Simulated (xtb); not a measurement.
Al3P3H6: geometry relaxation (part 1 of 5)

- system: Al3P3H6 ((HAlPH)3 ring)
- method: GFN1-xTB (xtb 6.7.1 later snapshot)

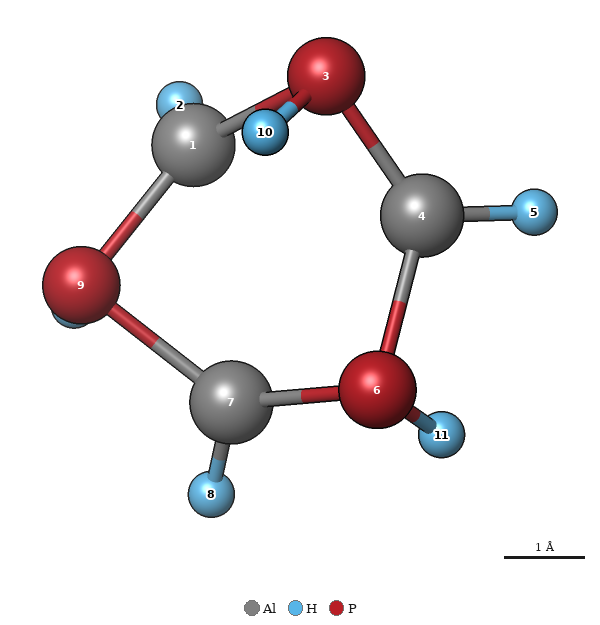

Figure 1. The starting structure (ball-and-stick view, seen at a tilt; atoms are numbered from 1 in the order of the input). Sticks mark near contacts. Bond lengths as drawn: Al–H 1.36 to 1.58 Å, Al–P 2.17 to 2.45 Å and H–P 1.39 to 1.55 Å.

### The input (coord)
```
$coord
     -1.348697535145      2.670806623717      2.296678645564  al
     -3.682528196319      3.009388853467      3.299272840984  h
      0.011451740315      4.750563607435     -1.607722295048  p
     -0.313637844904      1.183497677331     -3.593295328715  al
     -2.307355598168      0.684780055781     -5.766669344647  h
      2.665024061776     -2.295677090718     -3.039227628974  p
      1.257404866065     -2.992078962165      1.088614528613  al
      0.327073797650     -5.537653435603      2.089696943134  h
      1.367292440212     -0.027533309636      4.543940952969  p
      2.390900390138      4.046035913652     -0.718492769844  h
      0.465628517108     -4.045336714986     -3.841076218176  h
     -0.905745731533     -1.167623977884      5.493603919638  h
$end
```

### File input.inp
```
$opt
   engine=lbfgs
$end
```

Machine: 1 thread of Arm Neoverse V1, 24 GiB of memory available, shared host.

Launched with:
```bash
xtb coord --gfn1 --input input.inp --opt normal | tee run.log
```

### What the program printed
```
* xtb version 6.7.1
   ID    Z sym.   atoms
    1   13 al     1, 4, 7
    2    1 h      2, 5, 8, 10-12
    3   15 p      3, 6, 9

           -------------------------------------------------
          |                Calculation Setup                |
           -------------------------------------------------

          program call               : xtb coord --gfn1 --input input.inp --opt normal
          coordinate file            : coord
          omp threads                :                     1

molecular fragmentation (1/2 indicates fragments):
111112222122
# atoms in fragment 1/2:     6     6
 fragment masses (1/2) :       87.96       91.95
CMA distance (Bohr)    :   5.564
constraining FC (au)   :  0.0500
########################################################################
[WARNING] Please study the warnings concerning your input carefully
-1- prog_main_parseArguments: The use of '--gfn1' is discouraged, please use '--gfn 1' next time
########################################################################

           -------------------------------------------------
          |                 G F N 1 - x T B                 |
           -------------------------------------------------

      * Hamiltonian:
        H0-scaling (s, p, d)           1.850000    2.250000    2.000000
        zeta-weighting                 0.000000
      * Dispersion:
        s8                             2.400000
        a1                             0.630000
        a2                             5.000000
        s9                             0.000000
      * Repulsion:
        kExp                           1.500000
        rExp                           1.000000
      * Coulomb:
        alpha                          2.000000
        third order                    atomic
        anisotropic                    false
      * Halogen bond correction:
        rad-scale                      1.300000
        damping                        0.440000

          ...................................................
          :                      SETUP                      :
          :.................................................:
          :  # basis functions                  72          :
          :  # atomic orbitals                  66          :
          :  # shells                           30          :
          :  # electrons                        30          :
          :  # halogen bonds                     0          :
          :  max. iterations                   250          :
          :  Hamiltonian                  GFN1-xTB          :
          :  restarted?                      false          :
          :  GBSA solvation                  false          :
          :  PC potential                    false          :
          :  electronic temp.          300.0000000     K    :
          :  accuracy                    1.0000000          :
          :  -> integral cutoff          0.2500000E+02      :
          :  -> integral neglect         0.1000000E-07      :
          :  -> SCF convergence          0.1000000E-05 Eh   :
          :  -> wf. convergence          0.2000000E-04 e    :
          :  Broyden damping             0.4000000          :
          :  net charge                          0          :
          :  unpaired electrons                  0          :
          ...................................................

 iter      E             dE          RMSdq      gap      omega  full diag
   1    -14.8368083 -0.148368E+02  0.454E+00    3.25       0.0  T
   2    -14.9090675 -0.722592E-01  0.463E+00    3.90       1.0  T
   3    -15.0801588 -0.171091E+00  0.214E+00    3.68       1.0  T
   4    -15.0580799  0.220788E-01  0.981E-01    3.55       1.0  T
   5    -15.0814466 -0.233667E-01  0.215E-01    3.69       1.0  T
   6    -15.0817206 -0.273974E-03  0.636E-02    3.66       1.0  T
   7    -15.0817520 -0.314085E-04  0.383E-02    3.68       1.0  T
   8    -15.0817928 -0.408141E-04  0.645E-03    3.67       4.5  T
   9    -15.0817933 -0.548244E-06  0.175E-03    3.67      16.5  T
  10    -15.0817934 -0.149188E-07  0.731E-04    3.67      39.5  T
  11    -15.0817934 -0.508276E-08  0.385E-05    3.67     749.3  T
  12    -15.0817934 -0.204174E-10  0.155E-05    3.67    1866.0  T

   *** convergence criteria satisfied after 12 iterations ***

         #    Occupation            Energy/Eh            Energy/eV
      -------------------------------------------------------------
         1        2.0000           -0.7324064             -19.9298
       ...           ...                  ...                  ...
         9        2.0000           -0.4744024             -12.9091
        10        2.0000           -0.4126390             -11.2285
        11        2.0000           -0.4082192             -11.1082
        12        2.0000           -0.4033093             -10.9746
        13        2.0000           -0.3881229             -10.5614
        14        2.0000           -0.3751350             -10.2079
        15        2.0000           -0.3683245             -10.0226 (HOMO)
        16                         -0.2333726              -6.3504 (LUMO)
        17                         -0.2252410              -6.1291
        18                         -0.2146029              -5.8396
        19                         -0.1908476              -5.1932
        20                         -0.1628642              -4.4318
       ...                                ...                  ...
        66                          2.1098242              57.4112
      -------------------------------------------------------------
                  HL-Gap            0.1349520 Eh            3.6722 eV
             Fermi-level           -0.3008485 Eh           -8.1865 eV

 SCC (total)                   0 d,  0 h,  0 min,  0.023 sec
 SCC setup                      ...        0 min,  0.000 sec (  0.405%)
 Dispersion                     ...        0 min,  0.000 sec (  0.165%)
 classical contributions        ...        0 min,  0.000 sec (  0.040%)
 integral evaluation            ...        0 min,  0.005 sec ( 22.616%)
 iterations                     ...        0 min,  0.008 sec ( 36.349%)
 molecular gradient             ...        0 min,  0.009 sec ( 39.603%)
 printout                       ...        0 min,  0.000 sec (  0.758%)

         :::::::::::::::::::::::::::::::::::::::::::::::::::::
         ::                     SUMMARY                     ::
         :::::::::::::::::::::::::::::::::::::::::::::::::::::
         :: total energy             -15.006896197969 Eh    ::
         :: gradient norm              0.149406742350 Eh/a0 ::
         :: HOMO-LUMO gap              3.672229498760 eV    ::
         ::.................................................::
         :: SCC energy               -15.081793364957 Eh    ::
         :: -> electrostatic           0.010630600417 Eh    ::
         :: repulsion energy           0.082510257675 Eh    ::
         :: dispersion energy         -0.007613090687 Eh    ::
         :: halogen bond corr.         0.000000000000 Eh    ::
         :: add. restraining           0.000000000000 Eh    ::
         :: total charge              -0.000000000000 e     ::
         :::::::::::::::::::::::::::::::::::::::::::::::::::::

      -----------------------------------------------------------
     |                       L-ANC optimizer                     |
      -----------------------------------------------------------
          low memory version by Sebastian Ehlert

          ...................................................
          :                      SETUP                      :
          :.................................................:
          :   energy convergence        0.5000000E-05 Eh    :
          :   grad. convergence         0.1000000E-02 Eh/a0 :
          :   optimization log               true           :
          :   writing optlog all                1     steps :
          :   Hessian reset                    20     steps :
          :   maximium step len.        1.0000000     a0    :
          :   LBFGS images                     20           :
          ...................................................
 * calculating model hessian...
Using Lindh-Hessian (1995)
 Shifting diagonal of input Hessian by    1.3618525108322501E-002
 Lowest  eigenvalues of input Hessian
    0.010000    0.012970    0.013180    0.013321    0.013528    0.000000
    0.000000    0.000000    0.000000    0.000000    0.000000    0.013682
    0.013812    0.013889    0.013997    0.014082    0.014498    0.014625
 Highest eigenvalues
    0.335544    0.358042    0.395870    0.560566    0.659297    0.771194

........................................................................
.............................. CYCLE    1 ..............................
........................................................................

 iter      E             dE          RMSdq      gap      omega  full diag
   1    -15.1056061 -0.151056E+02  0.330E-01    3.93       0.0  T
   2    -15.1052489  0.357165E-03  0.360E-01    3.92       1.0  T
   3    -15.1075100 -0.226108E-02  0.115E-01    3.97       1.0  T
   4    -15.1074900  0.200147E-04  0.731E-02    3.96       1.0  T
   5    -15.1075418 -0.518415E-04  0.281E-02    3.97       1.0  T
   6    -15.1075506 -0.876730E-05  0.144E-02    3.97       2.0  T
   7    -15.1075521 -0.155943E-05  0.858E-03    3.97       3.4  T
   8    -15.1075539 -0.174563E-05  0.521E-04    3.97      55.4  T
   9    -15.1075539 -0.395766E-08  0.145E-04    3.97     198.8  T
  10    -15.1075539 -0.182832E-09  0.707E-05    3.97     408.2  T
     SCC iter.                  ...        0 min,  0.007 sec
     gradient                   ...        0 min,  0.009 sec
 * total energy  :   -15.0357288 Eh     change       -0.2883264E-01 Eh
   gradient norm :     0.0545265 Eh/a0  converged?    E=F G=F D=F
   step length   :     0.4877998 a0

........................................................................
.............................. CYCLE    2 ..............................
........................................................................

 iter      E             dE          RMSdq      gap      omega  full diag
   1    -15.1032040 -0.151032E+02  0.339E-01    3.77       0.0  T
   2    -15.1019148  0.128918E-02  0.286E-01    3.76       1.0  T
   3    -15.1041383 -0.222348E-02  0.182E-01    3.79       1.0  T
   4    -15.1045536 -0.415321E-03  0.703E-02    3.81       1.0  T
   5    -15.1046014 -0.477614E-04  0.251E-02    3.81       1.2  T
   6    -15.1046102 -0.888103E-05  0.786E-03    3.81       3.7  T
   7    -15.1046113 -0.109564E-05  0.399E-03    3.81       7.2  T
   8    -15.1046117 -0.364007E-06  0.308E-04    3.81      93.7  T
   9    -15.1046117 -0.113705E-08  0.101E-04    3.81     285.9  T
  10    -15.1046117 -0.106233E-09  0.440E-05    3.81     656.1  T
     SCC iter.                  ...        0 min,  0.006 sec
     gradient                   ...        0 min,  0.009 sec
 * total energy  :   -15.0417067 Eh     change       -0.5977890E-02 Eh
   gradient norm :     0.0367963 Eh/a0  converged?    E=F G=F D=F
   step length   :     0.8021234 a0

........................................................................
.............................. CYCLE    3 ..............................
........................................................................

 iter      E             dE          RMSdq      gap      omega  full diag
   1    -15.1030634 -0.151031E+02  0.270E-01    3.67       0.0  T
   2    -15.1031880 -0.124660E-03  0.167E-01    3.71       1.0  T
   3    -15.1031158  0.722313E-04  0.143E-01    3.69       1.0  T
   4    -15.1033413 -0.225466E-03  0.644E-02    3.69       1.0  T
   5    -15.1034124 -0.711606E-04  0.192E-02    3.70       1.5  T
   6    -15.1034212 -0.871499E-05  0.313E-03    3.70       9.2  T
   7    -15.1034212 -0.905804E-07  0.119E-03    3.70      24.3  T
   8    -15.1034213 -0.335878E-07  0.202E-04    3.70     142.6  T
   9    -15.1034213 -0.389148E-09  0.793E-05    3.70     363.9  T
  10    -15.1034213 -0.526352E-10  0.422E-05    3.70     684.4  T
     SCC iter.                  ...        0 min,  0.006 sec
     gradient                   ...        0 min,  0.009 sec
 * total energy  :   -15.0456607 Eh     change       -0.3953932E-02 Eh
   gradient norm :     0.0254556 Eh/a0  converged?    E=F G=F D=F
   step length   :     0.6866739 a0

........................................................................
.............................. CYCLE    4 ..............................
........................................................................

 iter      E             dE          RMSdq      gap      omega  full diag
   1    -15.1084739 -0.151085E+02  0.176E-01    3.87       0.0  T
   2    -15.1086140 -0.140165E-03  0.117E-01    3.89       1.0  T
   3    -15.1086806 -0.665549E-04  0.778E-02    3.89       1.0  T
   4    -15.1087426 -0.620051E-04  0.420E-02    3.88       1.0  T
   5    -15.1087734 -0.307841E-04  0.166E-02    3.89       1.7  T
   6    -15.1087769 -0.351313E-05  0.363E-03    3.89       7.9  T
   7    -15.1087769 -0.447832E-07  0.134E-03    3.89      21.5  T
   8    -15.1087770 -0.451763E-07  0.480E-04    3.89      60.2  T
   9    -15.1087770 -0.416551E-08  0.833E-05    3.89     346.4  T
  10    -15.1087770 -0.719389E-10  0.427E-05    3.89     675.9  T
     SCC iter.                  ...        0 min,  0.006 sec
     gradient                   ...        0 min,  0.009 sec
 * total energy  :   -15.0477291 Eh     change       -0.2068446E-02 Eh
   gradient norm :     0.0184690 Eh/a0  converged?    E=F G=F D=F
   step length   :     0.4420088 a0

........................................................................
.............................. CYCLE    5 ..............................
........................................................................

 iter      E             dE          RMSdq      gap      omega  full diag
   1    -15.1122585 -0.151123E+02  0.202E-01    3.72       0.0  T
   2    -15.1123273 -0.688349E-04  0.126E-01    3.66       1.0  T
   3    -15.1126839 -0.356541E-03  0.701E-02    3.69       1.0  T
   4    -15.1127221 -0.382159E-04  0.408E-02    3.69       1.0  T
   5    -15.1127431 -0.209965E-04  0.131E-02    3.68       2.2  T
   6    -15.1127444 -0.128028E-05  0.223E-03    3.68      13.0  T
   7    -15.1127444 -0.621070E-07  0.956E-04    3.68      30.2  T
   8    -15.1127444 -0.239253E-07  0.132E-04    3.68     219.5  T
   9    -15.1127444 -0.258925E-09  0.467E-05    3.68     618.1  T
     SCC iter.                  ...        0 min,  0.006 sec
     gradient                   ...        0 min,  0.009 sec
 * total energy  :   -15.0482329 Eh     change       -0.5038021E-03 Eh
   gradient norm :     0.0142037 Eh/a0  converged?    E=F G=F D=F
   step length   :     0.3780896 a0
```

Cost: the xtb run behind this (12 atoms in its input) needed 0.66 s on one thread of Arm Neoverse V1. The machine was shared with other jobs, which can slow a run.
